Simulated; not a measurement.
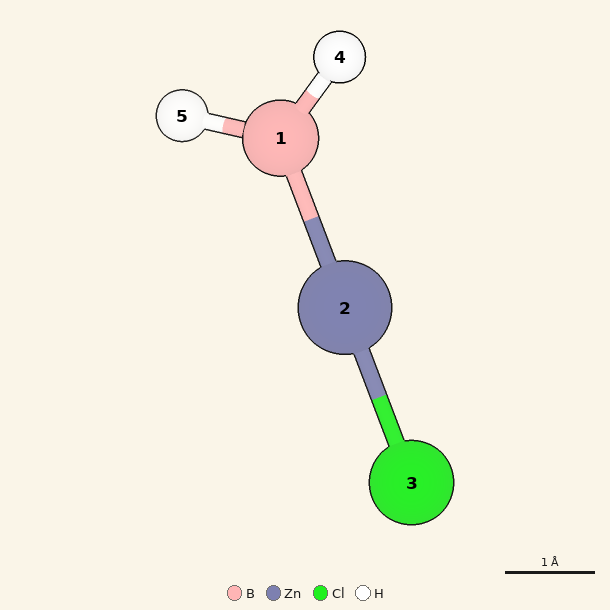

Numbered structure. The computed structure is the end point of a PBE0-D4/def2-TZVP optimisation. No frequency run is at hand to confirm it as a minimum.

> How are the neighbours of atom 1 arranged?

B1 has 3 neighbours (Zn2 at 2.05, H4 at 1.20, H5 at 1.20 Å); the arrangement is trigonal planar.

> Describe the coordination of atom 2.

Zn2 has 2 neighbours (B1 at 2.05, Cl3 at 2.12 Å); the arrangement is linear.

Run time: a run of the PBE0-D4/def2-TZVP relaxation behind this (5 atoms in its input) took 6 s of wall time on 2 threads of AMD EPYC 9R45. The host was shared, so the time is rough. The program was a development build.
